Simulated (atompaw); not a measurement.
**Pseudopotential generation for Ce**

- system: cerium (Ce, Z = 58), core [Kr] 4d10 5s2, reference valence 4f1 5p6 5d1 6s1.5 6p0.5, valence charge 10.
- method: PAW (atompaw) potential, LDA (PW92), scalar-relativistic, made with atompaw 4.2.0.5

### Input file
```
Ce 58
LDA-PW scalarrelativistic loggrid 2001 logderivrange -4 5 226
6 6 5 4 0 0
6 0 1.5
6 1 0.5
5 2 1
4 3 1
0 0 0
c
c
c
c
c
v
c
c
c
v
v
c
c
v
v
3
3.00 2.35 2.40 2.55
y
0.9
n
n
y
1.55
n
y
-0.1
n
custom rrkj gramschmidtortho besselshape
4 -0.5 vpsmatchnc
3.00
3.00
3.00
3.00
3.00
3.00
1.90
1.90
```

The lines that ask for output files, and the closing END, are left off the end of the input.

Hardware: 1 CPU thread, shared host.

Command:
```bash
atompaw < Ce.input > Ce.log
```

### Output
```
 Completed calculations for Ce (AE)

 Exchange-correlation type: LDA, Perdew-Wang correlation

 Radial integration grid is logarithmic
 r0 =   1.1590330E-04 h =   6.7223912E-03   n =      2001 rmax =   8.0000000E+01

 Scalar relativistic calculation

 AEatom converged in  37 iterations
   nz     =  58.00
   delta  =       8.028314606327E-17

 All Electron Orbital energies:
  n  l      occupancy      energy
  1  0      2.0000000E+00 -2.9568852E+03
  2  0      2.0000000E+00 -4.7355611E+02
  3  0      2.0000000E+00 -1.0197185E+02
  4  0      2.0000000E+00 -2.0639058E+01
  5  0      2.0000000E+00 -3.0362898E+00
  6  0      1.5000000E+00 -3.1019721E-01
  2  1      6.0000000E+00 -4.2433175E+02
  3  1      6.0000000E+00 -8.6315518E+01
  4  1      6.0000000E+00 -1.5523889E+01
  5  1      6.0000000E+00 -1.7548039E+00
  6  1      5.0000000E-01 -1.2428160E-01
  3  2      1.0000000E+01 -6.4017163E+01
  4  2      1.0000000E+01 -8.1601196E+00
  5  2      1.0000000E+00 -2.6827455E-01
  4  3      1.0000000E+00 -4.5525664E-01

 Total energy
   Total                    :   -17707.68176226668584

 ---
 Completed calculations for Ce (SC)

 Exchange-correlation type: LDA, Perdew-Wang correlation

 Radial integration grid is logarithmic
 r0 =   1.1590330E-04 h =   6.7223912E-03   n =      2001 rmax =   8.0000000E+01

 Scalar relativistic calculation

 SCatom converged in   4 iterations
   nz     =  58.00
   delta  =       5.372214706112E-15

 Valence Electron Orbital energies:
  n  l      occupancy      energy
   6  0      1.5000000E+00 -3.1019721E-01
   5  1      6.0000000E+00 -1.7548039E+00
   6  1      5.0000000E-01 -1.2428160E-01
   5  2      1.0000000E+00 -2.6827455E-01
   4  3      1.0000000E+00 -4.5525664E-01

 Total energy
   Total                    :   -17707.68176226576179
   Valence                  :     -444.04242496418954

 PAW parameters:
       lmax =            3
         rc =    3.0085632617919149
        irc =         1513
   rc_shape =    2.3618518912453457
    rc_vloc =    2.4099696749649926
    rc_core =    2.5602848167937715
   Vloc: VPS match (norm-conservation) with l= 4;e=  -5.0000E-01
   Projector type: RRKJ pseudization + Gram-Schmidt ortho.
   Bessel compensation charge shape zeroed at   2.3619E+00

 Number of basis functions     8
 No.   n  nodes  l      Energy         Cp coeff         Occ
  1    6    5    0   -0.3101972E+00  0.1000000E+01  0.1500000E+01
  2  999    6    0    0.9000000E+00  0.9614141E+00  0.0000000E+00
  3    5    3    1   -0.1754804E+01  0.1000000E+01  0.6000000E+01
  4    6    4    1   -0.1242816E+00 -0.4089334E+00  0.5000000E+00
  5    5    2    2   -0.2682746E+00  0.1000000E+01  0.1000000E+01
  6  999    3    2    0.1550000E+01 -0.6603025E+00  0.0000000E+00
  7    4    0    3   -0.4552566E+00  0.1000000E+01  0.1000000E+01
  8  999    1    3   -0.1000000E+00  0.2945870E-01  0.0000000E+00

 Eigenvalues of overlap operator (in the basis of projectors):
    1       -3.72072061E+00
    2       -1.90365143E+00
    3       -1.21459127E-01
    4        2.03188797E-01
    5        2.51753082E+00
    6        3.87858014E+00
    7        6.02008233E+00
    8        4.65506692E+01

The overlap operator has at least one negative eigenvalue!
It might be not positive definite...
Program is stopping.
This probably means that your projectors are too similar
or that your PAW basis is incomplete.
Advice: try to change your input parameters (f.i. : reference energies).
```

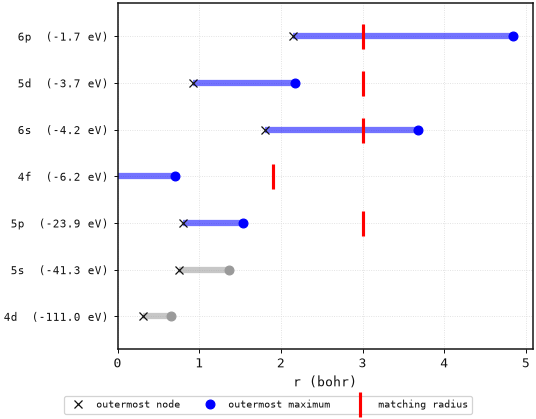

*Outer shells of the all-electron reference atom: each bar runs from the outermost node (or the nucleus) to the outermost maximum of u(r); the tick is the radius chosen for the pseudo-wave. Shells without a tick have no pseudo-wave of their own. Levels, nodes and maxima are from ld1.x, scalar-relativistic.*

- Radii against the shells: 5p: 3.00 bohr, outside the maximum; 4f: 1.90 bohr, outside the maximum; 6s: 3.00 bohr, between node and maximum; 5d: 3.00 bohr, outside the maximum; 6p: 3.00 bohr, between node and maximum.

### Outcome

- outcome: ended with an error
- wall time: 11 s

### Diagnosis

The generator stopped with the message “atompaw: The overlap operator has at least one negative eigenvalue!”. In words: the overlap operator built from these waves and projectors is not positive definite.
